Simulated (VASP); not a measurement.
# The band structure of 1T-TiS₂ bilayer

1T-TiS₂ bilayer, a = 3.403 Å in the plane. These bands were calculated in VASP with the r²SCAN functional (a plane-wave cutoff of 350 eV and 12 × 12 × 1 k-points). Dots are the computed points. Zero is the top of the valence band.

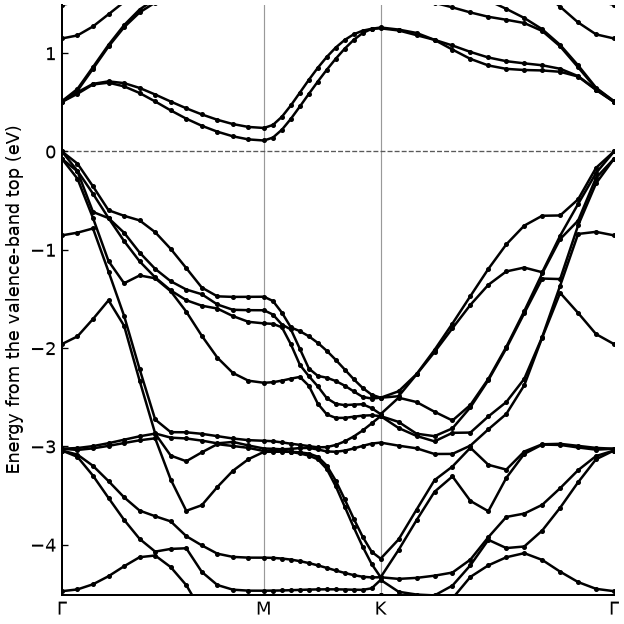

## Questions

1. Where on the path does the valence band peak?
2. Where does the lowest empty state lie?
3. Is the gap on this path direct, and how large is it?

## Answers

1. At Γ.
2. At M.
3. Indirect, 0.11 eV; the smallest vertical gap is 0.50 eV.

Run time: 3.8 min on 4 MPI ranks of AMD EPYC 7R43 (Zen 3), shared host (VASP, SCF and bands, r2SCAN+rVV10, TiS2, 6 atoms, k-mesh 12×12×1, cutoff 350 eV).
